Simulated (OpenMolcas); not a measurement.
## Excited-state calculation, with input and output: BBr2Cl (part 1 of 4)

The run: excited-state calculation of BBr2Cl. Method and program: CASSCF/ANO-RCC-VDZP, DKH2 (OpenMolcas 26.06).

The geometry comes from this level: PBE0-D4/def2-TZVP.

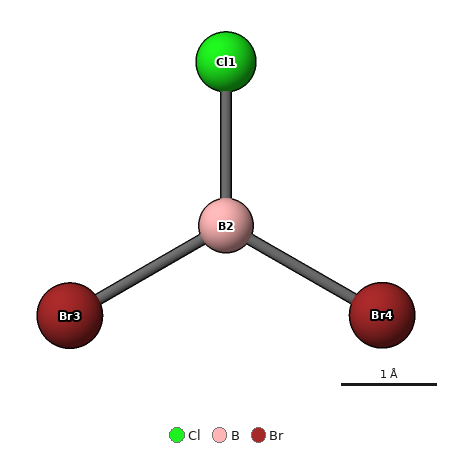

**Figure 1.** The structure as given in the input (ball-and-stick view, seen on its broad side; atoms are numbered from 1 in the order of the input). Bond lengths as drawn: B–Br 1.90 Å and B–Cl 1.73 Å.

**Input file**
```
* BBr2Cl CASSCF

&gateway
  coord
  4
  angstrom
  Cl      -0.203300      -1.644940       0.633550
  B       -0.004820      -0.039040       0.015030
  Br       1.283490       1.123730       0.785650
  Br      -1.075360       0.560270      -1.434250
  basis = ANO-RCC-MB
  group = NoSym

&seward

&rasscf
  fileorb = $CurrDir/step1.ScfOrb
  spin = 1
  nactel = 2 0 0
  inactive = 45
  ras2 = 2
  ciroot = 3 3 1
  orblisting = Nothing
>>> COPY $Project.RunFile RUNFIL1
>>> COPY $Project.RasOrb INPORB

&gateway
  coord
  4
  angstrom
  Cl      -0.203300      -1.644940       0.633550
  B       -0.004820      -0.039040       0.015030
  Br       1.283490       1.123730       0.785650
  Br      -1.075360       0.560270      -1.434250
  basis = ANO-RCC-VDZP
  group = NoSym
  ricd

&seward
>>> COPY $Project.RunFile RUNFIL2

&expbas

&rasscf
  fileorb = $Project.ExpOrb
  spin = 1
  nactel = 2 0 0
  inactive = 45
  ras2 = 2
  ciroot = 3 3 1
  orblisting = Nothing
  orbappear = Compact
```

Run on 1 thread of Arm Neoverse V1, 24 GiB of memory available, shared host.

Launched with:
```bash
export MOLCAS_MEM=1860
pymolcas step2.inp > step2.log
```

**What the program printed**
```
--- Start Module: gateway ---

                                              &GATEWAY

                       available to each process: 1.9 GB of memory, 1 thread

++    Symmetry information:
      ---------------------

                    Character Table for C1

                             E
                    a        1  x, y, xy, Rz, z, xz, Ry, yz, Rx, I
--

++    Basis set information:
      ----------------------

      Basis set label: CL.ANO-RCC...3S2P.

      Electronic valence basis set:
      ------------------
      Associated Effective Charge  17.000000 au
      Associated Actual Charge     17.000000 au
      Nuclear Model: Point charge

      Shell  nPrim  nBasis  Cartesian Spherical Contaminant
         s      17       3        X
         p      12       2        X

      Basis set label: B.ANO-RCC...2S1P.

      Electronic valence basis set:
      ------------------
      Associated Effective Charge   5.000000 au
      Associated Actual Charge      5.000000 au
      Nuclear Model: Point charge

      Shell  nPrim  nBasis  Cartesian Spherical Contaminant
         s      14       2        X
         p       9       1        X

      Basis set label: BR.ANO-RCC...4S3P1D.

      Electronic valence basis set:
      ------------------
      Associated Effective Charge  35.000000 au
      Associated Actual Charge     35.000000 au
      Nuclear Model: Point charge

      Shell  nPrim  nBasis  Cartesian Spherical Contaminant
         s      20       4        X
         p      17       3        X
         d      11       1                 X
--

++    Molecular structure info:
      -------------------------

                    ************************************************
                    **** Cartesian Coordinates / bohr, angstrom ****
                    ************************************************

     Center  Label                x              y              z                     x              y              z
        1      CL1             -0.384181      -3.108486       1.197236             -0.203300      -1.644940       0.633550
        2      B2              -0.009108      -0.073775       0.028403             -0.004820      -0.039040       0.015030
        3      BR3              2.425445       2.123542       1.484663              1.283490       1.123730       0.785650
        4      BR4             -2.032136       1.058757      -2.710340             -1.075360       0.560270      -1.434250

                    ***************************************
                    *    InterNuclear Distances / bohr    *
                    ***************************************

               1 CL1           2 B2            3 BR3           4 BR4
    1 CL1      0.000000
    2 B2       3.273580        0.000000
    3 BR3      5.945648        3.588307        0.000000
    4 BR4      5.945655        3.588311        6.213038        0.000000

                    *******************************************
                    *    InterNuclear Distances / angstrom    *
                    *******************************************

               1 CL1           2 B2            3 BR3           4 BR4
    1 CL1      0.000000
    2 B2       1.732304        0.000000
    3 BR3      3.146301        1.898850        0.000000
    4 BR4      3.146305        1.898853        3.287798        0.000000
--

            Nuclear Potential Energy            520.81673699 au

--- Stop Module: gateway /rc=_RC_ALL_IS_WELL_ ---

--- Start Module: seward ---

                                              &SEWARD

                       available to each process: 1.9 GB of memory, 1 thread

               SEWARD will generate:
                  Multipole Moment integrals up to order  2
                  Kinetic Energy integrals
                  Nuclear Attraction integrals (point charge)
                  One-Electron Hamiltonian integrals
                  Velocity integrals
                  Relativistic Douglas-Kroll-Hess integrals:
                    - Parametrization         : EXP
                    - DKH order of Hamiltonian: 2
                    - DKH order of Properties : 0
                         - multipole moment operators
                         - electric potential operators
                         - contact operators
                  Orbital angular momentum around (  0.0859   0.6949  -0.2676 )
                  Velocity quadrupole around (  0.0859   0.6949  -0.2676 )
                  Atomic mean-field integrals
                  Two-Electron Repulsion integrals

                   Integrals are discarded if absolute value <: 1.00E-14
                   Integral cutoff threshold is set to       <: 1.00E-16

            Nuclear Potential Energy            520.81673699 au

      Basis set specifications :
      Symmetry species         a
      Basis functions           50

--- Stop Module: seward /rc=_RC_ALL_IS_WELL_ ---
--- Module seward spent 6 seconds ---

--- Start Module: rasscf ---

                                              &RASSCF

                       available to each process: 1.9 GB of memory, 1 thread

      Header of the ONEINT file:
      --------------------------

      OrdInt status: non-squared

      Cartesian coordinates in angstrom:
      -----------------------------------------------------
      No.  Label        X            Y            Z
      -----------------------------------------------------
       1   CL1       -0.20330000  -1.64494000   0.63355000
       2   B2        -0.00482000  -0.03904000   0.01503000
       3   BR3        1.28349000   1.12373000   0.78565000
       4   BR4       -1.07536000   0.56027000  -1.43425000
      -----------------------------------------------------
      Nuclear repulsion energy =  520.81673699

++    Wave function specifications:
      -----------------------------

      Number of closed shell electrons          90
      Number of electrons in active shells       2
      Max number of holes in RAS1 space          0
      Max nr of electrons in RAS3 space          0
      Number of inactive orbitals               45
      Number of active orbitals                  2
      Number of secondary orbitals               3
      Spin quantum number                      0.0
      State symmetry                             1
--

++    Orbital specifications:
      -----------------------

      Symmetry species                           1
                                                 a
      Frozen orbitals                            0
      Inactive orbitals                         45
      Active orbitals                            2
      RAS1 orbitals                              0
      RAS2 orbitals                              2
      RAS3 orbitals                              0
      Secondary orbitals                         3
      Deleted orbitals                           0
      Number of basis functions                 50
--

++    CI expansion specifications:
      ----------------------------

      Number of CSFs                             3
      Number of spin combinations                3
      Number of determinants                     4
      Number of root(s) required                 3
      Root chosen for geometry opt.              3
      CI roots used                              1     2     3
      weights                                0.333 0.333 0.333
      highest root included in the CI            3
      max. size of the explicit Hamiltonian      3
--

++    Optimization specifications:
      ----------------------------

      RASSCF algorithm: Conventional
      Maximum number of macro iterations       200
      Maximum number of SX iterations          100
      Threshold for RASSCF energy            1.000E-08
      Threshold for max MO rotation          1.000E-01
      Threshold for max BLB element          1.000E-04
      Level shift parameter                  5.000E-01
      Make Quasi-Newton update
--

      The MO-coefficients are taken from the file:
      step1.ScfOrb
      Title: SCF orbitals

      Total molecular charge    0.00

      ************************************************************************************************************************
      *                                            Wave function control section                                             *
      ************************************************************************************************************************

                                         RASSCF iterations: Energy and convergence statistics
                                         ----------------------------------------------------

          iter iter root      energy       change     param      element    value   shift minimum  type update hh:mm:ss
 Nr of preliminary CI iterations:   1
      Total energies have been shifted. Add                -5000.00 au
        1   1    6    0  -693.88009654    0.00E+00  -5.45E-02   40  49 1 -1.38E-01*  0.31   0.00    SX    NO    0:00:00
        2   1    5    0  -693.91524789   -3.52E-02*  2.35E-02   42  49 1 -3.13E-02*  0.30   0.00    SX    NO    0:00:00
        3   1    5    0  -693.91838496   -3.14E-03*  1.89E-02   42  49 1 -1.14E-02*  0.29   0.00    SX    NO    0:00:00
        4   1    5    0  -693.91951817   -1.13E-03*  1.71E-02   42  46 1 -9.88E-03*  0.29   0.00    SX    NO    0:00:00
        5   1    5    0  -693.92015572   -6.38E-04*  7.86E-02   42  46 1 -9.20E-03*  0.29   2.50    QN   YES    0:00:00
        6   1    5    0  -693.92161165   -1.46E-03*  2.73E-02   42  49 1  7.96E-03*  0.29   1.14    QN   YES    0:00:00
        7   1    5    0  -693.92190903   -2.97E-04*  4.40E-02   44  48 1 -7.20E-03*  0.29   2.34    QN   YES    0:00:00
        8   1    4    0  -693.92234390   -4.35E-04*  1.91E-02   40  46 1 -4.88E-03*  0.30   1.44    QN   YES    0:00:00
        9   1    4    0  -693.92250968   -1.66E-04*  1.91E-02   40  46 1 -4.41E-03*  0.30   1.76    QN   YES    0:00:00
       10   1    4    0  -693.92264944   -1.40E-04*  2.90E-02   42  49 1 -3.61E-03*  0.30   2.16    QN   YES    0:00:00
       11   1    4    0  -693.92281885   -1.69E-04* -2.72E-02   44  48 1  3.89E-03*  0.30   1.88    QN   YES    0:00:00
       12   1    4    0  -693.92293936   -1.21E-04* -1.10E-02   44  48 1  3.46E-03*  0.30   1.53    QN   YES    0:00:00
       13   1    4    0  -693.92297876   -3.94E-05*  2.27E-03   44  48 1  1.66E-03*  0.30   1.30    QN   YES    0:00:00
       14   1    3    0  -693.92298463   -5.86E-06* -1.16E-03   44  48 1  4.77E-04*  0.30   1.22    QN   YES    0:00:00
       15   1    3    0  -693.92298513   -5.02E-07* -1.81E-04   42  49 1  1.25E-04*  0.30   1.21    QN   YES    0:00:00
       16   1    3    0  -693.92298518   -5.16E-08* -9.34E-05   42  49 1  4.47E-05   0.30   1.36    QN   YES    0:00:00
       17   1    3    0  -693.92298519   -9.04E-09   6.16E-05   43  47 1 -6.28E-06   0.30   1.18    QN   YES    0:00:00
      Convergence after 17 iterations
       18   1    3    0  -693.92298519   -5.44E-10   6.16E-05   38  50 1 -1.72E-06   0.30   1.18    QN   YES    0:00:00

      ************************************************************************************************************************
                                                      Wave function printout:
                       occupation of active orbitals, and spin coupling of open shells (u,d: Spin up or down)
      ************************************************************************************************************************

      Note: transformation to natural orbitals
      has been made, which may change the order of the CSFs.

      printout of CI-coefficients larger than  0.05 for root  1
      energy=   -5694.169554
      conf/sym  11     Coeff  Weight
             1  20   0.49749 0.24749
             2  ud   0.71064 0.50501
             3  02   0.49749 0.24749

      printout of CI-coefficients larger than  0.05 for root  2
      energy=   -5693.988955
      conf/sym  11     Coeff  Weight
             1  20   0.70711 0.50000
             3  02  -0.70711 0.50000

      printout of CI-coefficients larger than  0.05 for root  3
      energy=   -5693.610447
      conf/sym  11     Coeff  Weight
             1  20   0.50250 0.25251
             2  ud  -0.70355 0.49499
             3  02   0.50250 0.25251

      Natural orbitals and occupation numbers for root  1
      sym 1:   1.999950   0.000050

      Natural orbitals and occupation numbers for root  2
      sym 1:   1.000000   1.000000

      Natural orbitals and occupation numbers for root  3
      sym 1:   1.999950   0.000050

      ************************************************************************************************************************
      *                                                    Final results                                                     *
      ************************************************************************************************************************

++    Final optimization conditions:
      ------------------------------

      Average CI energy                           -5693.92298519
      RASSCF energy for state  3                  -5693.61044679
      Super-CI energy                                -0.00000000
      RASSCF energy change                           -0.00000000
      Max change in MO coefficients               3.759E-05
      Max non-diagonal density matrix element     6.161E-05
      Maximum BLB matrix element                 -1.722E-06
      (orbital pair  38,  50 in symmetry   1)
      Norm of electronic gradient            2.450E-01
--

      Final state energy(ies):
      ------------------------

::    RASSCF root number  1 Total energy:  -5694.16955381
::    RASSCF root number  2 Total energy:  -5693.98895497
::    RASSCF root number  3 Total energy:  -5693.61044679
      Von Neumann Entropy (Root   1) =  0.00042

      Mulliken population analysis for root number:  1
      -----------------------------------------------

++    Molecular charges:
      ------------------

      Mulliken charges per centre
      ---------------------------

                CL1     B2      BR3     BR4
      Total   17.2078  4.3670 35.2126 35.2126

      N-E     -0.2078  0.6330 -0.2126 -0.2126

      Total electronic charge=   92.000000

      Total            charge=   -0.000000
--

      Expectation values of various properties for root number:  1
      -----------------------------------------------------------

++    Molecular properties:
      ---------------------

      Charge (e):
                      =   -0.0000
      Dipole Moment (debye):
      Origin of the operator (angstrom)=    0.0454    0.3677   -0.1416
                   X= -4.5910E-02               Y= -3.7163E-01               Z=  1.4312E-01           Total=  4.0088E-01
      Quadrupole Moment (debye*angstrom):
      Origin of the operator (angstrom)=    0.0454    0.3677   -0.1416
                  XX= -6.0532E+01              XY= -1.5442E+00              XZ= -3.2345E+00              YY= -6.2286E+01
                  YZ=  1.2199E+00              ZZ= -6.0817E+01
      In traceless form (debye*angstrom)
                  XX=  1.0198E+00              XY= -2.3163E+00              XZ= -4.8518E+00              YY= -1.6113E+00
                  YZ=  1.8298E+00              ZZ=  5.9154E-01
--

      LoProp population analysis for root number:  1
      -----------------------------------------------

++    LoProp analysis:
      ----------------

++    Static properties:
      ------------------

      LoProp Charges per center

                   CL1      B2       BR3      BR4
      Nuclear     17.0000   5.0000  35.0000  35.0000
      Electronic -17.0731  -4.7268 -35.1001 -35.1001

      Total       -0.0731   0.2732  -0.1001  -0.1001
--

      Natural Bond Order analysis for root number:  1
```

The OpenMolcas run behind this (4 atoms in its input) needed 22 s of wall time on one thread of Arm Neoverse V1. The machine was shared with other jobs.
